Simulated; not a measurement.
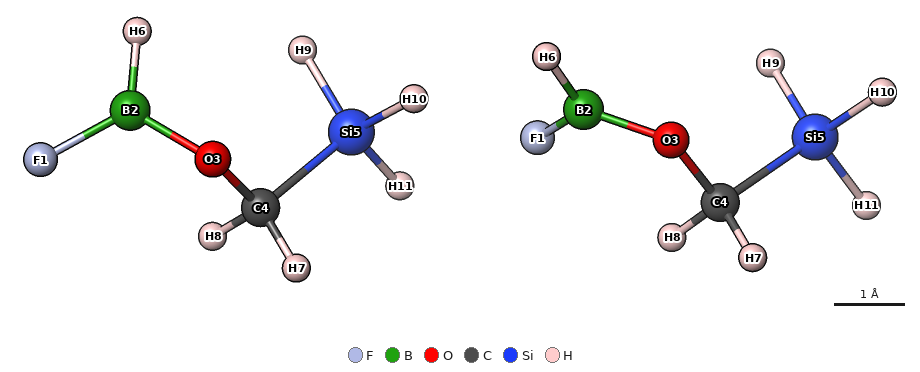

Two geometries of CH6BFOSi (coarse preliminary run), drawn at one scale. One is the start of a relaxation, the other its converged end. A ball-and-stick model, seen at a tilt.

Method: RKS PBE-D4/def2-SVP. (force threshold 0.03 eV/Å; at most 200 steps)

Which geometry has the lower energy?

The right one is the relaxed one. The start comes from a force field. Over 17 accepted moves (18 points after the start) the energy falls by 1.280 eV. The largest force component goes from 4.2 to 0.018 eV/Å. The line search rejected the trial step at point 10 of the run, counted from 0. The largest move after the best rigid fit is that of H6, 1.54 Å. By element the largest moves are H 1.54 Å, F 1.15 Å, O 0.29 Å, B 0.18 Å, Si 0.15 Å, C 0.08 Å. Near-neighbour distances that change, for instance: F1–B2 1.464 → 1.343 Å, B2–O3 1.462 → 1.353 Å, O3–C4 1.353 → 1.437 Å, Si5–H11 1.445 → 1.505 Å. Bond angles that change, for instance: B2–O3–C4 114.8° → 122.7°, O3–C4–H7 113.0° → 107.7°, C4–Si5–H10 106.2° → 110.0°. Among other motions, groups turn about B2–O3 by about 90°. Cost: 28 s on 4 threads of Arm Neoverse V1, with other jobs on the host.
